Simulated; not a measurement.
# Monolayer of PtSe2, 48 atoms, part 3 of 3

PAW. The steps go on from the part before.

## Step 4: Single point with r²SCAN

File in.yaml:

```yaml
crystal:
  lattice:
    - [14.801083, 0.000000, 0.000000]
    - [-7.400542, 12.818114, 0.000000]
    - [0.000000, 0.000000, 18.000000]
  atoms:
    - { symbol: Pt, position: [0.000000, 0.000000, 0.500000] }
    - { symbol: Pt, position: [0.000000, 0.250000, 0.500000] }
    - { symbol: Pt, position: [0.000000, 0.500000, 0.500000] }
    - { symbol: Pt, position: [0.000000, 0.750000, 0.500000] }
    - { symbol: Pt, position: [0.250000, 0.000000, 0.500000] }
    - { symbol: Pt, position: [0.250000, 0.250000, 0.500000] }
    - { symbol: Pt, position: [0.250000, 0.500000, 0.500000] }
    - { symbol: Pt, position: [0.250000, 0.750000, 0.500000] }
    - { symbol: Pt, position: [0.500000, 0.000000, 0.500000] }
    - { symbol: Pt, position: [0.500000, 0.250000, 0.500000] }
    - { symbol: Pt, position: [0.500000, 0.500000, 0.500000] }
    - { symbol: Pt, position: [0.500000, 0.750000, 0.500000] }
    - { symbol: Pt, position: [0.750000, 0.000000, 0.500000] }
    - { symbol: Pt, position: [0.750000, 0.250000, 0.500000] }
    - { symbol: Pt, position: [0.750000, 0.500000, 0.500000] }
    - { symbol: Pt, position: [0.750000, 0.750000, 0.500000] }
    - { symbol: Se, position: [0.083333, 0.166667, 0.571975] }
    - { symbol: Se, position: [0.083333, 0.416667, 0.571975] }
    - { symbol: Se, position: [0.083333, 0.666667, 0.571975] }
    - { symbol: Se, position: [0.083333, 0.916667, 0.571975] }
    - { symbol: Se, position: [0.333333, 0.166667, 0.571975] }
    - { symbol: Se, position: [0.333333, 0.416667, 0.571975] }
    - { symbol: Se, position: [0.333333, 0.666667, 0.571975] }
    - { symbol: Se, position: [0.333333, 0.916667, 0.571975] }
    - { symbol: Se, position: [0.583333, 0.166667, 0.571975] }
    - { symbol: Se, position: [0.583333, 0.416667, 0.571975] }
    - { symbol: Se, position: [0.583333, 0.666667, 0.571975] }
    - { symbol: Se, position: [0.583333, 0.916667, 0.571975] }
    - { symbol: Se, position: [0.833333, 0.166667, 0.571975] }
    - { symbol: Se, position: [0.833333, 0.416667, 0.571975] }
    - { symbol: Se, position: [0.833333, 0.666667, 0.571975] }
    - { symbol: Se, position: [0.833333, 0.916667, 0.571975] }
    - { symbol: Se, position: [0.166667, 0.083333, 0.428025] }
    - { symbol: Se, position: [0.166667, 0.333333, 0.428025] }
    - { symbol: Se, position: [0.166667, 0.583333, 0.428025] }
    - { symbol: Se, position: [0.166667, 0.833333, 0.428025] }
    - { symbol: Se, position: [0.416667, 0.083333, 0.428025] }
    - { symbol: Se, position: [0.416667, 0.333333, 0.428025] }
    - { symbol: Se, position: [0.416667, 0.583333, 0.428025] }
    - { symbol: Se, position: [0.416667, 0.833333, 0.428025] }
    - { symbol: Se, position: [0.666667, 0.083333, 0.428025] }
    - { symbol: Se, position: [0.666667, 0.333333, 0.428025] }
    - { symbol: Se, position: [0.666667, 0.583333, 0.428025] }
    - { symbol: Se, position: [0.666667, 0.833333, 0.428025] }
    - { symbol: Se, position: [0.916667, 0.083333, 0.428025] }
    - { symbol: Se, position: [0.916667, 0.333333, 0.428025] }
    - { symbol: Se, position: [0.916667, 0.583333, 0.428025] }
    - { symbol: Se, position: [0.916667, 0.833333, 0.428025] }
kpoints:
  mp_grid: { grid: [1, 1, 1] }
hamiltonian:
  xc: r2scan
scf:
  occupations: { method: fermi_dirac, width: 0.01 }
output:
  forces: true
  eigenvalues: true
  populations: true
  eigenstates: { kpoints: [[0, 0, 0]], e_range: [-6.0, 6.0], localisation: true }
```

The program printed:

```text
Pseudopotentials: kind: paw
Functional definition: r2SCAN
  parameter k0 = 0.174
  parameter k1 = 0.065
  parameter a1 = 4.9479
  exchange = r2scan_x(k0 = k0, k1 = k1, a1 = a1)
  correlation = r2scan_c
Crystal: 48 atoms, lattice volume = 3414.995 Å³
Basis set: ecut = 500 eV, 86657 PW (Γ), exchange–correlation on 432×432×540 points (64 copies of the dense FFT grid, shifted against one another)
Bands: 480, of which v1, the nominal top of the filled ones, is band 400 counted from 1 (399 counted from 0)
Symmetry: 192 space group operations
Space group: P-3m1 (ITA 164), of the structure as read, at distance tolerance 1.5e-4 Å
k-points: 1
Non-local potential: Pt, projectors of the file, l = 0: 3, l = 1: 2, l = 2: 2, l = 3: 1
Non-local potential: Se, projectors of the file, l = 0: 2, l = 1: 2, l = 2: 3, l = 3: 1
PAW form: soft (Blöchl's): semilocal exchange-correlation on the pseudo side does not see the compensation charge
PAW frozen core: Pt, regenerated for the run's functional (the file was generated under x = pbe(κ = 0.804, μ = 0.2195149727645171), c = pbe(β = 0.06672455060314922))
PAW frozen core: Se, regenerated for the run's functional (the file was generated under x = pbe(κ = 0.804, μ = 0.2195149727645171), c = pbe(β = 0.06672455060314922))
PAW one-centre angular grid: Pt, 590 points (default); XC on 160 Gauss nodes
PAW one-centre angular grid: Se, 590 points (default); XC on 160 Gauss nodes
Initial density: superposition of atomic densities (neutral atoms: chi_scale 0, normalization atom), corrected by the library's trained network
Initial wavefunctions: pseudopotential atomic-orbital guess
Functional: x = r2scan, c = r2scan; τ floored in thin density (d = 2e-4 eV/Å³)
SCF iter   1: F=—  HF=-375908.207096 eV  |F-HF|=—  |Δ(HF+E_count)|=         —  Δρ=3.32e-3  dr2=1.86e-1  dr2_τ=1.00e0  ethr=1.77e-3  ⟨swp⟩=7.0  Hψ=1821  notcnv=0  defer=27
preconditioner: auto → Resta (q_TF=auto, 2.142 Å⁻¹)  ε∞=2.4  [insulator: Δε(μ)=1.624 eV  Ē_g=9.946 eV  σ=0.010 eV  W_gap=1.00  n_scr=540 (ndim 8)  ℏωp=11.9 eV  f_vac=0.678  D(μ)=0.00/eV (n_scr^D=0)  ε∞_Penn≈2.4  vacuum switching on, ρ_ref=7.2e-3 e/Å³]
SCF iter   2: F=—  HF=-375908.745630 eV  |F-HF|=—  |Δ(HF+E_count)|=   5.39e-1  Δρ=1.96e-3  dr2=5.76e-2  dr2_τ=4.74e-3  ethr=2.32e-5  ⟨swp⟩=3.0  Hψ=1080  notcnv=0  defer=68
SCF iter   3: F=—  HF=-375908.775665 eV  |F-HF|=—  |Δ(HF+E_count)|=   3.00e-2  Δρ=4.45e-4  dr2=5.60e-3  dr2_τ=5.49e-4  ethr=7.20e-6  ⟨swp⟩=2.0  Hψ=593  notcnv=0  defer=68
SCF iter   4: F=—  HF=-375908.781578 eV  |F-HF|=—  |Δ(HF+E_count)|=   5.91e-3  Δρ=2.35e-4  dr2=3.16e-3  dr2_τ=4.20e-4  ethr=7.00e-7  ⟨swp⟩=2.0  Hψ=600  notcnv=0  defer=68
SCF iter   5: F=—  HF=-375908.783055 eV  |F-HF|=—  |Δ(HF+E_count)|=   1.48e-3  Δρ=7.61e-5  dr2=2.02e-4  dr2_τ=2.61e-5  ethr=3.95e-7  ⟨swp⟩=2.0  Hψ=568  notcnv=0  defer=68
SCF iter   6: F=—  HF=-375908.776618 eV  |F-HF|=—  |Δ(HF+E_count)|=   6.44e-3  Δρ=2.38e-5  dr2=1.64e-5  dr2_τ=9.23e-7  ethr=2.53e-8  ⟨swp⟩=3.0  Hψ=627  notcnv=0  defer=68
SCF iter   7: F=—  HF=-375908.781769 eV  |F-HF|=—  |Δ(HF+E_count)|=   5.15e-3  Δρ=3.87e-6  dr2=9.91e-7  dr2_τ=2.71e-8  ethr=2.05e-9  ⟨swp⟩=3.0  Hψ=713  notcnv=0  defer=68
SCF iter   8: F=-375908.781772 eV  HF=-375908.781771 eV  |F-HF|=4.24e-8  |Δ(HF+E_count)|=   2.82e-6  Δρ=8.82e-7  dr2=3.94e-8  dr2_τ=2.35e-9  ethr=1.25e-11  ⟨swp⟩=13.0  Hψ=2646  notcnv=0
SCF 1 converged in 8 iterations: F = -375908.781772 eV  dr2 = 3.94e-8
NSCF: frozen V_eff on 1 k-points
SCF converged after 8 iterations
Free energy (F): -375908.781772 eV
Harris-Foulkes:  -375908.781771 eV  (|F-HF|=4.24e-8)
Internal energy: -375908.781772 eV  (E = F + TS)
E sigma→0 (E₀):  -375908.781772 eV
Fermi energy:    -0.029677 eV
--- Per-component energies (eV) ---
  E_band       = -26244.593130
  E_kinetic    = 13994.930413
  E_local      = -662479.769381  (includes V_loc(G=0)·N_el)
  E_nonlocal   = -15814.577507
  E_hartree    = 322253.740004
  E_xc         = -7147.364545
  E_vxc        = -8795.543044  (∫ρ·V_xc dr)
  E_paw        = -213293.503259  (= ΣΔE_a)
  E_vpaw       = 1823.552974  (= ΣTr[D̂ρ^β])
  E_aug_tail   = -0.004337  (compensation charges beyond the density's cutoff)
  E_vtau       = 519.406760  (kinetic-family band-sum trace: ∫τ·v_τ [+ j·A + Jᵃ·Aᵃ] dr)
  E_ewald      = 186637.943401
  E_core_change = -60.176559  (= ΣΔE_core)
  E_smearing   = -0.000000  (= −TS)
  E_closure    = -0.000000  (closes the sum)
  Σ components = -375908.781772   (vs F -375908.781772, Δ=0.00e0)
--- Forces (eV/Å), atoms counted from 1 ---
  atom   1  Pt     0.00000000     0.00000000     0.00000000
  atom   2  Pt     0.00000000     0.00000000     0.00000000
  atom   3  Pt     0.00000000    -0.00000000     0.00000000
  atom   4  Pt     0.00000000     0.00000000     0.00000000
  atom   5  Pt     0.00000000     0.00000000     0.00000000
  atom   6  Pt     0.00000000    -0.00000000     0.00000000
  atom   7  Pt     0.00000000    -0.00000000     0.00000000
  atom   8  Pt     0.00000000    -0.00000000     0.00000000
  atom   9  Pt     0.00000000     0.00000000    -0.00000000
  atom  10  Pt     0.00000000     0.00000000    -0.00000000
  atom  11  Pt     0.00000000     0.00000000    -0.00000000
  atom  12  Pt     0.00000000     0.00000000    -0.00000000
  atom  13  Pt     0.00000000     0.00000000    -0.00000000
  atom  14  Pt     0.00000000    -0.00000000    -0.00000000
  atom  15  Pt     0.00000000     0.00000000    -0.00000000
  atom  16  Pt     0.00000000     0.00000000    -0.00000000
  atom  17  Se     0.00000000    -0.00000000     0.33354529
  atom  18  Se     0.00000000    -0.00000000     0.33354529
  atom  19  Se     0.00000000    -0.00000000     0.33354529
  atom  20  Se     0.00000000    -0.00000000     0.33354529
  atom  21  Se     0.00000000    -0.00000000     0.33354529
  atom  22  Se     0.00000000    -0.00000000     0.33354529
  atom  23  Se     0.00000000    -0.00000000     0.33354529
  atom  24  Se     0.00000000    -0.00000000     0.33354529
  atom  25  Se     0.00000000    -0.00000000     0.33354529
  atom  26  Se     0.00000000    -0.00000000     0.33354529
  atom  27  Se     0.00000000    -0.00000000     0.33354529
  atom  28  Se     0.00000000    -0.00000000     0.33354529
  atom  29  Se     0.00000000    -0.00000000     0.33354529
  atom  30  Se     0.00000000    -0.00000000     0.33354529
  atom  31  Se     0.00000000    -0.00000000     0.33354529
  atom  32  Se     0.00000000    -0.00000000     0.33354529
  atom  33  Se    -0.00000000     0.00000000    -0.33354529
  atom  34  Se    -0.00000000     0.00000000    -0.33354529
  atom  35  Se     0.00000000     0.00000000    -0.33354529
  atom  36  Se    -0.00000000     0.00000000    -0.33354529
  atom  37  Se     0.00000000     0.00000000    -0.33354529
  atom  38  Se     0.00000000     0.00000000    -0.33354529
  atom  39  Se     0.00000000     0.00000000    -0.33354529
  atom  40  Se     0.00000000     0.00000000    -0.33354529
  atom  41  Se    -0.00000000     0.00000000    -0.33354529
  atom  42  Se    -0.00000000     0.00000000    -0.33354529
  atom  43  Se    -0.00000000     0.00000000    -0.33354529
  atom  44  Se    -0.00000000     0.00000000    -0.33354529
  atom  45  Se    -0.00000000     0.00000000    -0.33354529
  atom  46  Se    -0.00000000     0.00000000    -0.33354529
  atom  47  Se     0.00000000     0.00000000    -0.33354529
  atom  48  Se    -0.00000000     0.00000000    -0.33354529
  max |Σ_I F_I| component: 8.33e-16 eV/Å
--- Band table (eV) ---
  k-point 0: bands = ["-101.4801", "-101.4800", "-101.4800", "-101.4800", "-101.4800", "-101.4800", "-101.4800", "-101.4798", "-101.4798", "-101.4798", "-101.4798", "-101.4798", "-101.4798", "-101.4798", "-101.4798", "-101.4798", "-55.1102", "-55.1102", "-55.1102", "-55.1080", "-55.1080", "-55.1080", "-55.1080", "-55.1080", "-55.1080", "-55.1041", "-55.1041", "-55.1041", "-55.1041", "-55.1041", "-55.1041", "-55.1036", "-55.1036", "-55.1036", "-55.1036", "-55.1036", "-55.1036", "-55.1013", "-55.1013", "-55.1013", "-55.0997", "-55.0997", "-55.0997", "-55.0997", "-55.0997", "-55.0997", "-55.0980", "-55.0980", "-55.0179", "-55.0174", "-55.0174", "-55.0174", "-55.0174", "-55.0174", "-55.0174", "-55.0169", "-55.0169", "-55.0169", "-55.0169", "-55.0169", "-55.0169", "-55.0169", "-55.0169", "-55.0169", "-48.9825", "-48.9825", "-48.9825", "-48.9824", "-48.9824", "-48.9822", "-48.9822", "-48.9822", "-48.9822", "-48.9822", "-48.9822", "-48.9819", "-48.9819", "-48.9819", "-48.9819", "-48.9819", "-48.9819", "-48.9815", "-48.9815", "-48.9815", "-48.9815", "-48.9815", "-48.9815", "-48.9814", "-48.9814", "-48.9814", "-48.9814", "-48.9814", "-48.9814", "-48.9814", "-48.9814", "-48.9814", "-48.9813", "-48.9813", "-48.9813", "-48.9813", "-48.9813", "-48.9813", "-48.9809", "-48.9809", "-48.9809", "-48.9809", "-48.9809", "-48.9809", "-48.9806", "-48.9806", "-48.9806", "-48.9803", "-48.9803", "-48.9803", "-48.9803", "-48.9803", "-48.9803", "-48.9803", "-48.9803", "-48.9803", "-48.9803", "-48.9803", "-48.9803", "-48.9803", "-48.9803", "-48.9802", "-48.9802", "-48.9802", "-48.9543", "-48.9543", "-48.9542", "-48.9542", "-48.9542", "-48.9542", "-48.9542", "-48.9542", "-48.9540", "-48.9540", "-48.9540", "-48.9535", "-48.9535", "-48.9535", "-48.9535", "-48.9535", "-48.9535", "-48.9532", "-48.9532", "-48.9532", "-48.9532", "-48.9532", "-48.9532", "-48.9525", "-48.9525", "-48.9525", "-48.9525", "-48.9525", "-48.9525", "-48.9523", "-48.9523", "-48.9523", "-48.9522", "-48.9522", "-48.9522", "-48.9522", "-48.9522", "-48.9522", "-48.9520", "-48.9520", "-48.9520", "-48.9520", "-48.9520", "-48.9520", "-48.9520", "-48.9520", "-48.9520", "-48.9517", "-48.9517", "-48.9517", "-48.9514", "-48.9514", "-48.9514", "-48.9514", "-48.9514", "-48.9514", "-48.9511", "-48.9511", "-48.9511", "-48.9511", "-48.9511", "-48.9511", "-48.9508", "-48.9508", "-48.9400", "-48.9396", "-48.9396", "-48.9396", "-48.9396", "-48.9396", "-48.9396", "-48.9395", "-48.9394", "-48.9394", "-48.9394", "-48.9394", "-48.9394", "-48.9394", "-48.9394", "-48.9394", "-48.9394", "-48.9394", "-48.9394", "-48.9394", "-48.9394", "-48.9394", "-48.9394", "-48.9393", "-48.9393", "-48.9393", "-48.9393", "-48.9393", "-48.9393", "-48.9393", "-48.9393", "-48.9393", "-15.5283", "-14.8580", "-14.8580", "-14.8580", "-14.8580", "-14.8580", "-14.8580", "-13.9844", "-13.9844", "-13.9844", "-13.9844", "-13.9844", "-13.9844", "-13.9469", "-13.9469", "-13.9469", "-13.7021", "-13.7021", "-13.7021", "-13.6800", "-13.6800", "-13.6800", "-13.6800", "-13.6800", "-13.6800", "-13.5921", "-13.5921", "-13.5921", "-13.5921", "-13.5921", "-13.5921", "-13.5188", "-7.2945", "-7.2945", "-7.2945", "-6.5352", "-6.5352", "-6.5352", "-6.5352", "-6.5352", "-6.5352", "-6.2912", "-6.2912", "-6.2912", "-6.2912", "-6.2912", "-6.2912", "-6.2875", "-6.2875", "-6.2370", "-5.9850", "-5.9850", "-5.9850", "-5.9850", "-5.9850", "-5.9850", "-5.9340", "-5.9340", "-5.9340", "-5.9340", "-5.9340", "-5.9340", "-5.7771", "-5.7771", "-5.7771", "-5.6690", "-5.6690", "-5.6690", "-5.6690", "-5.6690", "-5.6690", "-5.4978", "-5.4978", "-5.4978", "-5.4978", "-5.4978", "-5.4978", "-5.0300", "-5.0300", "-5.0300", "-4.9877", "-4.9877", "-4.9877", "-4.9877", "-4.9877", "-4.9877", "-4.7771", "-4.7771", "-4.7771", "-4.7090", "-4.7090", "-4.7090", "-4.7090", "-4.7090", "-4.7090", "-4.6526", "-4.6526", "-4.6526", "-4.6526", "-4.6526", "-4.6526", "-4.1975", "-4.1975", "-4.1975", "-4.1975", "-4.1975", "-4.1975", "-3.9493", "-3.9493", "-3.4124", "-3.4124", "-3.4124", "-3.3209", "-3.3209", "-3.3209", "-3.3142", "-3.3142", "-3.3142", "-3.3142", "-3.3142", "-3.3142", "-3.1833", "-3.1833", "-3.1833", "-3.1833", "-3.1833", "-3.1833", "-2.9298", "-2.9298", "-2.9298", "-2.8476", "-2.8476", "-2.8476", "-2.8476", "-2.8476", "-2.8476", "-2.7821", "-2.7821", "-2.7821", "-2.3514", "-2.3514", "-2.3514", "-2.3514", "-2.3514", "-2.3514", "-2.3040", "-2.3040", "-2.3040", "-2.1223", "-1.4835", "-1.4835", "-1.4835", "-1.4835", "-1.4835", "-1.4835", "-1.4501", "-1.3190", "-1.3190", "-1.3190", "-1.3190", "-1.3190", "-1.3190", "-1.2473", "-1.2473", "-1.2473", "-1.2473", "-1.2473", "-1.2473", "-1.0703", "-1.0703", "-1.0703", "-1.0703", "-1.0703", "-1.0703", "-0.8497", "-0.8497", "0.8013", "0.8013", "0.8013", "0.8013", "0.8013", "0.8013", "0.9230", "0.9230", "0.9230", "0.9230", "0.9230", "0.9230", "1.6613", "1.6613", "1.6613", "1.6613", "1.6613", "1.6613", "1.8548", "1.8548", "1.8548", "2.0019", "2.0019", "2.0019", "2.0019", "2.0019", "2.0019", "2.1720", "2.1720", "2.1720", "2.4334", "2.4334", "4.3667", "4.3667", "4.3667", "4.4658", "5.0347", "5.2513", "5.2513", "5.2513", "5.2513", "5.2513", "5.2513", "5.4165", "5.4681", "5.7810", "5.7810", "5.7810", "5.7810", "5.7810", "5.7810", "5.8073", "5.8073", "5.8073", "5.8073", "5.8073", "5.8073", "5.9918", "5.9918", "5.9918", "6.0670", "6.0670", "6.0670", "6.0670", "6.0670", "6.0670", "6.6705", "6.6705", "6.6705", "6.6705", "6.6705", "6.6705", "6.7738", "6.7738", "6.7738", "6.7738", "6.7738", "6.7738", "6.8315", "7.2858"]
--- Löwdin populations: 48 sites ---
  site symbol       q [e]
     0     Pt     17.4041
     1     Pt     17.4041
     2     Pt     17.4041
     3     Pt     17.4041
     4     Pt     17.4041
     5     Pt     17.4041
     6     Pt     17.4041
     7     Pt     17.4041
     8     Pt     17.4041
     9     Pt     17.4041
    10     Pt     17.4041
    11     Pt     17.4041
    12     Pt     17.4041
    13     Pt     17.4041
    14     Pt     17.4041
    15     Pt     17.4041
    16     Se     16.1939
    17     Se     16.1939
    18     Se     16.1939
    19     Se     16.1939
    20     Se     16.1939
    21     Se     16.1939
    22     Se     16.1939
    23     Se     16.1939
    24     Se     16.1939
    25     Se     16.1939
    26     Se     16.1939
    27     Se     16.1939
    28     Se     16.1939
    29     Se     16.1939
    30     Se     16.1939
    31     Se     16.1939
    32     Se     16.1939
    33     Se     16.1939
    34     Se     16.1939
    35     Se     16.1939
    36     Se     16.1939
    37     Se     16.1939
    38     Se     16.1939
    39     Se     16.1939
    40     Se     16.1939
    41     Se     16.1939
    42     Se     16.1939
    43     Se     16.1939
    44     Se     16.1939
    45     Se     16.1939
    46     Se     16.1939
    47     Se     16.1939
  spilling = 0.004160 (of n_electrons = 800.000000)
```

Run time: 11 s. Hardware: 1 × data-centre GPU with 8 threads, shared host; peak host memory 7.3 GiB.

Spacing of the frontier levels at the Γ point alone: 1.65 eV (-0.850 to 0.801 eV).

The states next to the gap (eigenstates.tsv), from the top filled level:

```
level (eV)  spin  filling  atoms sharing it  main element  its share  largest atom
      0.00  both     2.00              38.6            Se       0.90             –
      0.00  both     2.00              38.6            Se       0.90             –
      1.65  both     0.00              33.5            Se       0.61             –
      1.65  both     0.00              33.7            Se       0.61             –
      1.65  both     0.00              34.1            Se       0.61             –
      1.65  both     0.00              34.2            Se       0.61             –
      1.65  both     0.00              35.3            Se       0.61             –
      1.65  both     0.00              36.2            Se       0.61             –
```

The top filled level lies 5.93 eV and the lowest empty level 4.28 eV below the vacuum level.

## Step 5: Outcome

This closing draws on all 3 parts.

| level | time | top filled to lowest empty (eV) | top filled below vacuum (eV) | energy (eV/atom) | pressure (GPa) |
| --- | --- | --- | --- | --- | --- |
| PBEsol | 7.6 s (GPU) | 1.40 | 5.65 | -7744.4294 | 0.09 |
| HSE06 | 1.9 min (GPU) | 2.03 | 6.10 | -7822.5207 | - |
| r²SCAN | 11 s (GPU) | 1.65 | 5.93 | -7831.4330 | - |

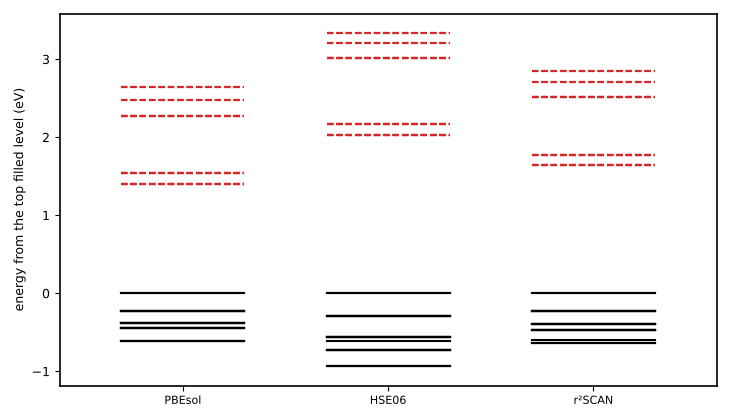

Levels near the gap by PBEsol, HSE06, r²SCAN: filled black, empty red and dashed.

At the same k points, PBEsol gives a spacing 0.63 eV smaller and r²SCAN gives a spacing 0.38 eV smaller than the 2.03 eV of HSE06. The price of HSE06 is about 15 times the time of PBEsol here. No spin–orbit coupling is included; with elements this heavy it would shift the edges. With one k point the spacing samples only the states that fold onto it, so it can exceed the gap over the zone.
